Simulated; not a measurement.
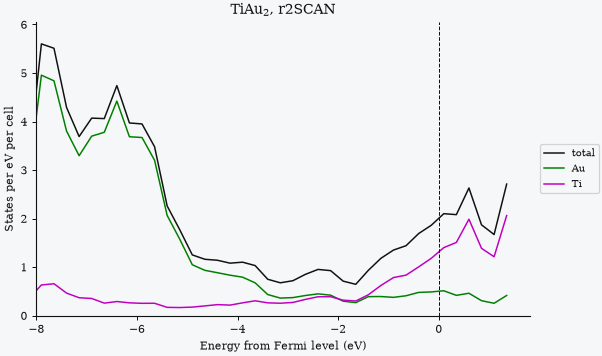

Density of states. Energies are counted from the Fermi level. The partial curves are projected on Löwdin-orthogonalised atomic shells.

The material is TiAu2, space group I4/mmm (No. 139), 3 atoms in the cell.

Computed with an electronic-structure code: DFT with r2SCAN, PAW plane waves, no spin polarisation, 12×12×12 k mesh, 500 eV cutoff.

Question: Metal or insulator, and how many states lie at the Fermi level?

Answer: It is a metal. The density of states at the Fermi level is about 2 per eV and cell (mean within 0.25 eV), or 0.66 per atom.

Question: What carries the states at the Fermi level?

Answer: By projected weight, the states within 0.3 eV of the Fermi level are Ti (70 %) and Au (30 %).

The structure was built from a prototype or by substitution, so it need not be a known phase. The cell is at 128 GPa in this functional. Spin-orbit coupling is left out, which matters for Au.

Time and hardware: the run behind this (3 atoms in its input) needed 60 s of wall time on one thread (processor not recorded). The program was a development build.
